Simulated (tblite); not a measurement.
# C₃H₇FO₂Si: geometry relaxation (part 1 of 2)

The run: geometry relaxation of C₃H₇FO₂Si. Method and program: GFN2-xTB geometry optimisation, gas phase (tblite 0.8.0).

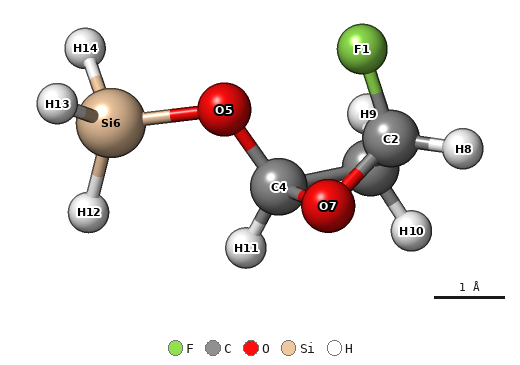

The input geometry (ball-and-stick view, seen at a tilt; atoms are numbered from 1 in the order of the input). Bond lengths as drawn: C–C 1.51 Å, C–F 1.39 Å, C–H 1.09 to 1.11 Å, C–O 1.38 to 1.39 Å, H–Si 1.46 to 1.49 Å and O–Si 1.70 Å.

The input:
```
{"job": {"kind": "relax", "xc": "GFN2-xTB", "basis": "xTB"}, "charge": 0, "multiplicity": 1}
F     -1.019600     1.644200     1.095900
C     -1.739300     0.696800     0.383700
C     -1.281500    -0.717900     0.659800
C     -0.284200    -0.283500    -0.390500
O      0.737500     0.525300     0.073400
Si     2.286200     0.107700    -0.489100
O     -1.285100     0.524700    -0.921100
H     -2.819000     0.881000     0.488300
H     -0.837300    -0.943900     1.637800
H     -2.057700    -1.416600     0.281200
H     -0.017800    -1.121600    -1.041000
H      2.320700    -1.085500    -1.323200
H      2.824400     1.290000    -1.171300
H      3.171900    -0.101100     0.694000
```

The first line tells a small driver script what to run in tblite; the rest is the geometry in Å.

Machine: 1 CPU thread, shared host.

Launched with:
```bash
OMP_NUM_THREADS=1 python <driver script> task.json out
```

Log:
```
step      E/eV     max force
  0    -669.15214    3.072
  1    -669.43782    2.133
  2    -669.64638    1.147
  3    -669.75677    0.926
  4    -669.82262    0.622
  5    -669.86310    0.612
  6    -669.89908    0.560
  7    -669.93267    0.464
  8    -669.95802    0.399
  9    -669.98393    0.431
 10    -670.01370    0.428
 11    -670.04948    0.563
 12    -670.09274    0.520
 13    -670.13113    0.392
 14    -670.15219    0.346
 15    -670.16643    0.347
 16    -670.18004    0.330
 17    -670.19013    0.341
 18    -670.19821    0.281
 19    -670.20536    0.208
 20    -670.21042    0.180
 21    -670.21454    0.164
 22    -670.21773    0.166
 23    -670.22183    0.180
 24    -670.22641    0.184
 25    -670.23137    0.211
 26    -670.23573    0.197
 27    -670.23930    0.141
 28    -670.24203    0.128
 29    -670.24438    0.119
 30    -670.24661    0.114
 31    -670.24879    0.134
 32    -670.25107    0.190
 33    -670.25379    0.170
 34    -670.25734    0.153
 35    -670.26137    0.124
 36    -670.26389    0.139
 37    -670.26697    0.153
 38    -670.27006    0.151
 39    -670.27328    0.164
 40    -670.27541    0.144
 41    -670.27646    0.082
 42    -670.27708    0.069
 43    -670.27763    0.064
 44    -670.27815    0.067
 45    -670.27858    0.046
 46    -670.27888    0.050
 47    -670.27911    0.047
 48    -670.27934    0.045
 49    -670.27957    0.036
 50    -670.27976    0.036
 51    -670.27993    0.037
 52    -670.28014    0.059
 53    -670.28050    0.068
 54    -670.28110    0.063
 55    -670.28194    0.071
 56    -670.28288    0.079
 57    -670.28384    0.073
 58    -670.28489    0.082
 59    -670.28621    0.084
 60    -670.28800    0.085
 61    -670.28991    0.102
 62    -670.29155    0.140
 63    -670.29216    0.175
 64    -670.29506    0.102
 65    -670.29853    0.139
 66    -670.30407    0.192
 67    -670.30684    0.147
 68    -670.30889    0.130
 69    -670.30991    0.150
 70    -670.31190    0.115
 71    -670.31350    0.094
 72    -670.31716    0.125
 73    -670.31816    0.130
 74    -670.32016    0.117
 75    -670.32154    0.113
 76    -670.32320    0.137
 77    -670.32483    0.132
 78    -670.32511    0.303
 79    -670.32830    0.123
 80    -670.33044    0.087
 81    -670.33405    0.163
 82    -670.33564    0.092
 83    -670.33731    0.082
 84    -670.33862    0.082
 85    -670.33938    0.075
 86    -670.34058    0.071
 87    -670.34201    0.108
 88    -670.34309    0.191
 89    -670.34528    0.108
 90    -670.34739    0.072
 91    -670.34880    0.105
 92    -670.35012    0.105
 93    -670.35212    0.090
 94    -670.35379    0.082
 95    -670.35495    0.088
 96    -670.35598    0.086
 97    -670.35717    0.081
 98    -670.35873    0.078
 99    -670.35992    0.073
100    -670.36123    0.056
101    -670.36205    0.063
102    -670.36285    0.062
103    -670.36355    0.077
104    -670.36423    0.062
105    -670.36515    0.070
106    -670.36589    0.092
107    -670.36677    0.097
108    -670.36776    0.116
109    -670.36878    0.071
110    -670.36954    0.066
111    -670.36997    0.087
112    -670.37039    0.078
113    -670.37085    0.069
114    -670.37173    0.061
115    -670.37232    0.067
116    -670.37320    0.077
117    -670.37392    0.075
118    -670.37453    0.056
119    -670.37486    0.080
120    -670.37536    0.066
121    -670.37582    0.057
122    -670.37637    0.055
123    -670.37674    0.061
124    -670.37714    0.049
125    -670.37748    0.031
126    -670.37767    0.031
127    -670.37775    0.017
128    -670.37779    0.015
129    -670.37781    0.012
130    -670.37784    0.016
131    -670.37788    0.015
132    -670.37791    0.016
133    -670.37794    0.012
134    -670.37798    0.014
135    -670.37801    0.013
136    -670.37803    0.012
137    -670.37806    0.012
138    -670.37808    0.012
139    -670.37810    0.010
```

Trajectory as extended XYZ (Å, eV, eV/Å), 15 of the 140 frames kept, from step=0 to step=139:
```
14
Properties=species:S:1:pos:R:3:forces:R:3 step=0 energy=-669.15214
F    -1.0196    1.6442    1.0959   -1.0740  -0.2960  -0.3710
C    -1.7393    0.6968    0.3837   -1.4040   0.1080   0.6330
C    -1.2815   -0.7179    0.6598    0.4200  -0.2540   1.8910
C    -0.2842   -0.2835   -0.3905    0.4100  -1.2740  -0.4720
O     0.7375    0.5253    0.0734    1.7710  -2.1640  -1.2730
Si    2.2862    0.1077   -0.4891    0.0970   1.1110   1.0630
O    -1.2851    0.5247   -0.9211   -0.3670   1.9650  -0.9280
H    -2.8190    0.8810    0.4883    0.2630   0.5570  -0.0720
H    -0.8373   -0.9439    1.6378   -0.5080  -0.1580  -0.0960
H    -2.0577   -1.4166    0.2812    0.8600   0.3100   0.4060
H    -0.0178   -1.1216   -1.0410    0.5250   0.3510  -0.4100
H     2.3207   -1.0855   -1.3232   -0.1960  -0.0520  -0.0420
H     2.8244    1.2900   -1.1713   -0.2630  -0.1430  -0.0680
H     3.1719   -0.1011    0.6940   -0.5340  -0.0620  -0.2610
14
Properties=species:S:1:pos:R:3:forces:R:3 step=10 energy=-670.01370
F    -1.2417    1.7008    1.1672    0.0040  -0.2600   0.0220
C    -1.7993    0.7082    0.3997   -0.0110  -0.0770  -0.1560
C    -1.2619   -0.6933    0.7136    0.0560   0.1060  -0.1140
C    -0.2769   -0.3410   -0.4272   -0.2970   0.2070  -0.1120
O     0.8776    0.2104    0.0377   -0.2310  -0.2750  -0.0370
Si    2.4148    0.1180   -0.4917   -0.1040  -0.3030  -0.2840
O    -1.2085    0.6686   -0.8714    0.2590   0.2080   0.2500
H    -2.8656    0.9269    0.4020   -0.2290  -0.1200  -0.1410
H    -0.8616   -0.8771    1.6992    0.1750   0.0770   0.1410
H    -1.9502   -1.4837    0.4130    0.0110   0.2010   0.0760
H    -0.1275   -1.0760   -1.2340    0.1310   0.0630   0.2270
H     2.3945   -1.0859   -1.3691    0.2540   0.3070   0.1320
H     2.7854    1.3355   -1.2281   -0.0520  -0.2100   0.1220
H     3.1204   -0.1118    0.7670    0.0340   0.0740  -0.1260
14
Properties=species:S:1:pos:R:3:forces:R:3 step=20 energy=-670.21042
F    -1.5815    1.6605    1.3701   -0.0320  -0.0250  -0.0920
C    -1.8477    0.7386    0.3939    0.0160   0.0040  -0.0620
C    -1.2855   -0.6398    0.7192    0.0750  -0.0430   0.0190
C    -0.3031   -0.3368   -0.4239    0.0780   0.1040  -0.0040
O     0.9546   -0.1595    0.0527   -0.0330   0.0080  -0.0320
Si    2.4563    0.0188   -0.5492   -0.0290  -0.0560  -0.0390
O    -1.0042    0.8858   -0.7154    0.0880  -0.0300   0.1060
H    -2.9106    0.8430    0.1556   -0.0340   0.0340  -0.0610
H    -0.7729   -0.6574    1.6740   -0.0210  -0.1000   0.1480
H    -1.9399   -1.4930    0.5934   -0.0820   0.0330  -0.0280
H    -0.3138   -0.9963   -1.3030   -0.0450   0.0160   0.0470
H     2.7307   -1.0782   -1.4921    0.0040   0.0650   0.0890
H     2.6866    1.2862   -1.2349   -0.0820   0.0290  -0.0210
H     3.1306   -0.0723    0.7374    0.0980  -0.0390  -0.0700
14
Properties=species:S:1:pos:R:3:forces:R:3 step=30 energy=-670.24661
F    -1.7199    1.6742    1.3872   -0.0110  -0.0080  -0.0090
C    -1.8437    0.7524    0.3901    0.0000  -0.0220  -0.0280
C    -1.2991   -0.6279    0.7447    0.0400  -0.0190  -0.0340
C    -0.2832   -0.3342   -0.3753    0.0840   0.0020   0.0090
O     0.9950   -0.2696    0.0685    0.0190  -0.0150   0.0470
Si    2.4693    0.0097   -0.5753   -0.0510   0.0080   0.0310
O    -0.8985    0.9392   -0.6252    0.0880  -0.0100   0.0720
H    -2.8735    0.8175    0.0239   -0.0830   0.0700   0.0160
H    -0.8284   -0.6739    1.7216   -0.0020   0.0470   0.0440
H    -1.9689   -1.4681    0.5968   -0.0070   0.0200  -0.0490
H    -0.3732   -0.9555   -1.2751    0.0550  -0.0860  -0.0400
H     2.8254   -1.0687   -1.5016   -0.0630   0.0060  -0.0710
H     2.5578    1.2984   -1.2587   -0.0430  -0.0420   0.0280
H     3.2403   -0.0940    0.6561   -0.0270   0.0490  -0.0170
14
Properties=species:S:1:pos:R:3:forces:R:3 step=40 energy=-670.27541
F    -1.7382    1.6683    1.3761    0.0260   0.0470   0.0310
C    -1.8086    0.7611    0.3609    0.0020  -0.0180   0.0310
C    -1.3201   -0.6320    0.7447    0.0130  -0.0260  -0.0130
C    -0.2213   -0.3592   -0.2949    0.0010  -0.0220  -0.0550
O     1.0408   -0.3333    0.1968   -0.0130   0.0010  -0.0030
Si    2.4425    0.0036   -0.5820   -0.0510   0.1240   0.0530
O    -0.7833    0.9324   -0.5753    0.0380   0.0310   0.0110
H    -2.8128    0.8612   -0.0670   -0.0120   0.0220  -0.0530
H    -0.9386   -0.6932    1.7592   -0.0110  -0.0020   0.0120
H    -1.9929   -1.4501    0.5137   -0.0100  -0.0240   0.0550
H    -0.2812   -0.9775   -1.2001    0.0160  -0.0680  -0.0580
H     2.7096   -1.0346   -1.5822   -0.0120  -0.0250   0.0040
H     2.3884    1.3002   -1.2522    0.0050  -0.0100   0.0140
H     3.3150   -0.0475    0.5801    0.0080  -0.0300  -0.0300
14
Properties=species:S:1:pos:R:3:forces:R:3 step=50 energy=-670.27976
F    -1.7162    1.6659    1.3725    0.0160   0.0280  -0.0040
C    -1.7976    0.7614    0.3541   -0.0010  -0.0080   0.0170
C    -1.3246   -0.6374    0.7401    0.0080  -0.0120   0.0120
C    -0.2178   -0.3744   -0.2946   -0.0170  -0.0200  -0.0110
O     1.0380   -0.3424    0.2144   -0.0050   0.0090  -0.0160
Si    2.4263    0.0240   -0.5743    0.0040  -0.0050   0.0000
O    -0.7682    0.9204   -0.5801    0.0070   0.0060  -0.0130
H    -2.7975    0.8812   -0.0811    0.0030  -0.0060  -0.0110
H    -0.9436   -0.6949    1.7558   -0.0060   0.0050   0.0040
H    -2.0052   -1.4537    0.5239    0.0040   0.0050   0.0000
H    -0.2628   -0.9984   -1.1992   -0.0100  -0.0120   0.0000
H     2.6734   -1.0196   -1.5753    0.0070   0.0000  -0.0290
H     2.3715    1.3200   -1.2426   -0.0200   0.0080   0.0290
H     3.3238   -0.0527    0.5644    0.0110   0.0030   0.0230
14
Properties=species:S:1:pos:R:3:forces:R:3 step=60 energy=-670.28800
F    -1.6454    1.7081    1.3029    0.0220   0.0810   0.0140
C    -1.7463    0.7734    0.3163   -0.0120  -0.0480   0.0500
C    -1.3271   -0.6249    0.7570    0.0330  -0.0680   0.0210
C    -0.2237   -0.4519   -0.3007   -0.0320  -0.0740   0.0260
O     1.0375   -0.4806    0.1935    0.0260  -0.0070   0.0240
Si    2.3976    0.0418   -0.5591   -0.0580  -0.0010  -0.0230
O    -0.7055    0.8633   -0.6129    0.0240  -0.0070  -0.0630
H    -2.7365    0.9064   -0.1336   -0.0440   0.0140  -0.0240
H    -0.9275   -0.6490    1.7678   -0.0150   0.0150  -0.0140
H    -2.0404   -1.4261    0.5982   -0.0070   0.0120  -0.0260
H    -0.3180   -1.1012   -1.1872    0.0130   0.0520   0.0530
H     2.6719   -0.8909   -1.6582    0.0390   0.0590  -0.0320
H     2.2262    1.4022   -1.0489    0.0260   0.0280  -0.0600
H     3.3365   -0.0711    0.5428   -0.0150  -0.0550   0.0530
14
Properties=species:S:1:pos:R:3:forces:R:3 step=70 energy=-670.31190
F    -1.3360    1.8085    1.0880    0.0220  -0.0300   0.0760
C    -1.6409    0.7791    0.2465   -0.0150  -0.0070  -0.0200
C    -1.3206   -0.6099    0.7958    0.0470  -0.0210  -0.0010
C    -0.2584   -0.6236   -0.3195    0.0180   0.0020   0.0320
O     1.0171   -0.6390    0.1415    0.0250   0.0220  -0.0860
Si    2.3125    0.1303   -0.5115   -0.0740  -0.0610  -0.0640
O    -0.7026    0.6581   -0.7828    0.0230  -0.0220  -0.0390
H    -2.6555    0.9757   -0.1190   -0.0350   0.0020  -0.0120
H    -0.8753   -0.6189    1.7879   -0.0680   0.0780  -0.0210
H    -2.1196   -1.3396    0.7137    0.0290   0.0080  -0.0080
H    -0.3882   -1.3717   -1.1154   -0.0340  -0.0140   0.0300
H     2.6540   -0.4967   -1.7969   -0.0320   0.0570   0.0440
H     2.0665    1.5557   -0.6965    0.0160  -0.0200   0.0090
H     3.2463   -0.2084    0.5460    0.0770   0.0050   0.0600
```

Time and hardware: the GFN2-xTB geometry optimisation behind this (14 atoms in its input) needed 0.63 s of wall time on one thread of Arm Neoverse V2, with a peak memory of 0.18 GiB. The machine was shared, so the time is rough.
